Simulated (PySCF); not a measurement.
EPR calculation, with input and output: C₆H₈B

System: C₆H₈B, multiplicity 2.
Method: UKS B3LYP, pcH-1 on B C H, non-relativistic, mean-field spin-orbit, GIAO (PySCF 2.14.0).

It belongs to a series of runs on one base structure; here: H removed from B.

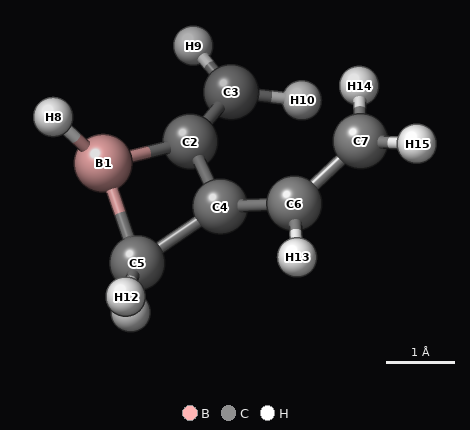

Figure 1. The structure (ball-and-stick view, seen at a tilt; atoms are numbered from 1 in the order of the input). Bond lengths as drawn: B–C 1.54 to 1.59 Å, B–H 1.16 Å, C–C 1.34 to 1.49 Å and C–H 1.08 to 1.09 Å.

Input file:
```
{"job": {"kind": "epr", "basis": "pcH-1"}, "charge": 0, "multiplicity": 2}
B     -1.408386     0.945980     0.723276
C     -1.064738    -0.175653    -0.269767
C     -1.427775    -0.898920    -1.337996
C      0.133704    -0.067414     0.521624
C     -0.458701     0.317479     1.832364
C      1.487705     0.054259     0.127309
C      1.936680    -0.097895    -1.131496
H     -1.741254     2.048812     0.556774
H     -2.403789    -0.785478    -1.780035
H     -0.798402    -1.673038    -1.749606
H     -0.858541    -0.531090     2.383289
H      0.159094     0.918919     2.497386
H      2.197107     0.260578     0.921618
H      1.258910    -0.275955    -1.948370
H      2.983973    -0.032594    -1.368281
```

The first line tells a small driver script what to run in PySCF; the rest is the geometry in Å.

Launched with:
```bash
OMP_NUM_THREADS=1 python <driver script> task.json out
```

The program's output:
```
UKS, coarse grid
  cycle   1  E = -258.15894310  |g| = 3.13e-01
  cycle   2  E = -258.15039448  |g| = 3.48e-01
  cycle   3  E = -258.21405882  |g| = 4.72e-02
  cycle   4  E = -258.21489398  |g| = 3.20e-02
  cycle   5  E = -258.21551095  |g| = 7.20e-03
  cycle   6  E = -258.21558055  |g| = 5.30e-03
  cycle   7  E = -258.21561731  |g| = 3.10e-03
  cycle   8  E = -258.21562691  |g| = 1.32e-03
  cycle   9  E = -258.21562873  |g| = 3.82e-04
UKS, final grid
  cycle   1  E = -258.21557741  |g| = 5.72e-04
  cycle   2  E = -258.21557702  |g| = 1.06e-03
  cycle   3  E = -258.21557763  |g| = 9.32e-05
  cycle   4  E = -258.21557764  |g| = 6.18e-05
  cycle   5  E = -258.21557764  |g| = 3.05e-05
  cycle   6  E = -258.21557765  |g| = 9.85e-06
E = -258.21557765 Eh   <S^2> = 0.7825 (exact 0.7500)
g shifts (ppm)      1          2          3
  rmc          -132       -132       -132
  gc             16         16         12
  oz_so         173        489        752
  total          57        373        631
hyperfine (MHz)  atom isotope    a_iso     a_fc   dipolar eigenvalues
    0   11B      45.39      45.39     -8.21     -7.24     15.44
    1   13C     -40.18     -40.18    -21.43      6.60     14.83
    2   13C      42.98      42.98    -36.44    -35.46     71.90
    3   13C      45.32      45.32    -34.19    -32.30     66.49
    4   13C     -27.08     -27.08     -3.78     -0.14      3.92
    5   13C     -32.16     -32.16    -20.55      8.74     11.82
    6   13C      31.09      31.09    -28.56    -26.95     55.51
    7    1H      -7.10      -7.10     -4.16     -1.65      5.80
    8    1H     -30.68     -30.68    -17.19     -1.03     18.22
    9    1H     -29.35     -29.35    -15.40     -1.18     16.58
   10    1H     130.51     130.51     -2.92     -1.10      4.03
   11    1H      23.89      23.89     -2.11     -1.42      3.53
   12    1H      10.00      10.00     -3.23     -1.47      4.69
   13    1H     -21.92     -21.92    -10.81     -2.79     13.60
   14    1H     -22.64     -22.64    -14.00     -0.52     14.52
```

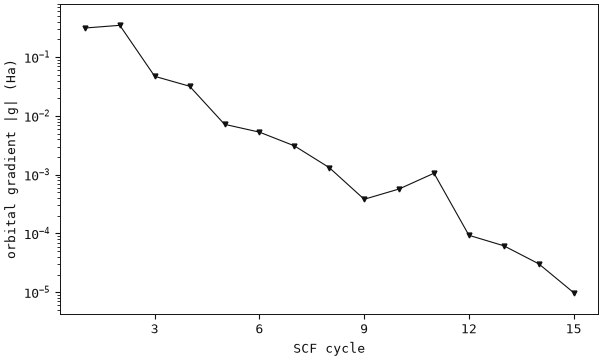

Figure 2. Convergence of the self-consistent field: orbital gradient |g| against the SCF cycle. All cycles printed in the log are drawn one after another.

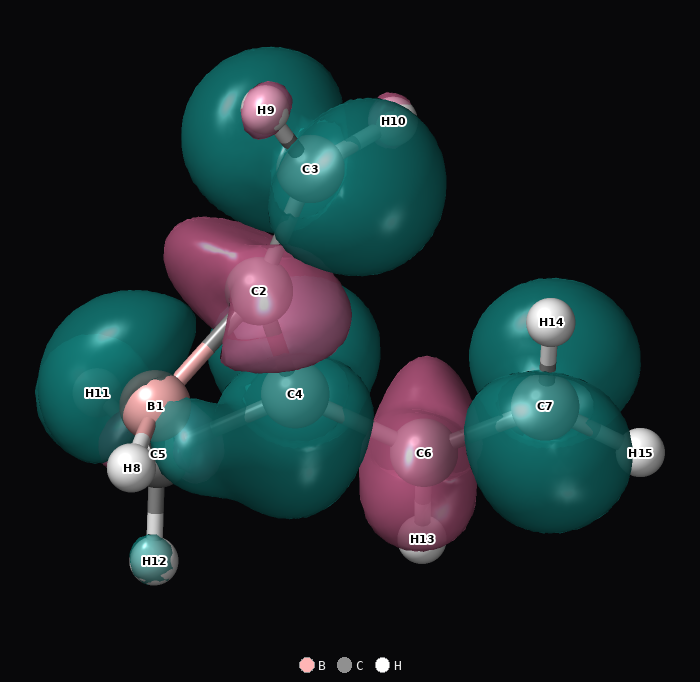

Figure 3. Isosurfaces of the spin density at +0.015 (teal) and −0.015 e/Å³ (pink), seen at a tilt. The unpaired spin (1 electron) lies mostly on C3 (about 0.3), C7 (about 0.2), C4 (about 0.2) and B1 (about 0.1), in electrons by Hirshfeld's partition.

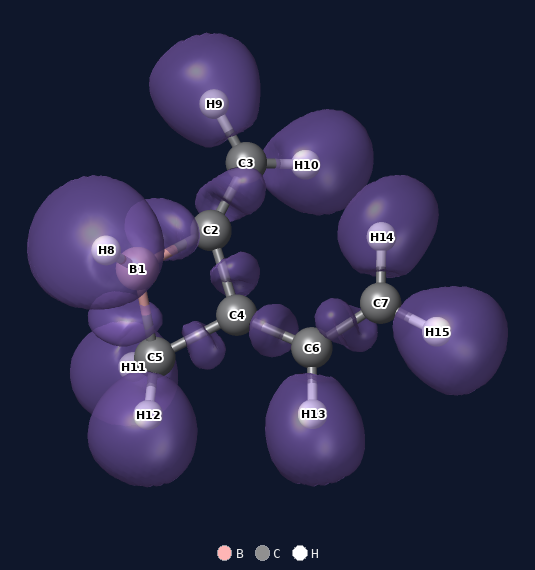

Figure 4. Isosurface of the ELF at 0.8 (purple), seen at a tilt. Core shells and regions of very low density are left out. Values along some short contacts: C–C (1.34 Å): the ELF peaks at about 0.95 between the atoms; a double or triple bond.

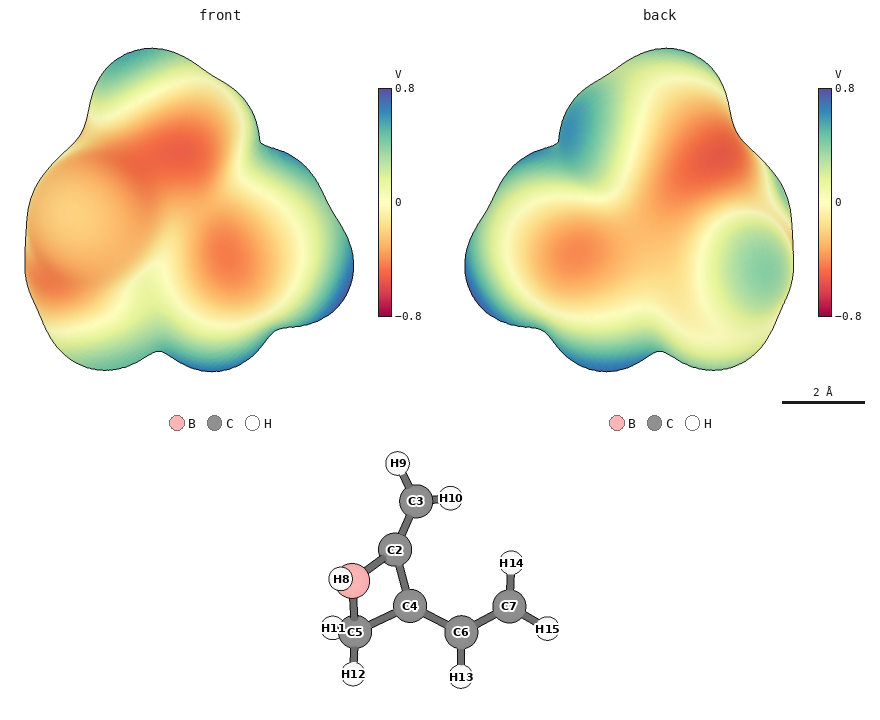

Figure 5. The electrostatic potential painted on the density surface at 0.001 e/bohr³, seen face on and from behind; the colour scale runs from red (negative) to blue (positive). The bare structure is drawn below in the same view.

Key numbers:

```tsv
quantity	value
outcome	converged
total energy	−258.215578 hartree
⟨S²⟩	0.783
isotropic g	2.0027
hardware	1 CPU thread, shared host
wall time	50 s
peak memory	0.97 GiB
```

Hardware: one thread of Arm Neoverse V2. The machine was shared with other jobs.
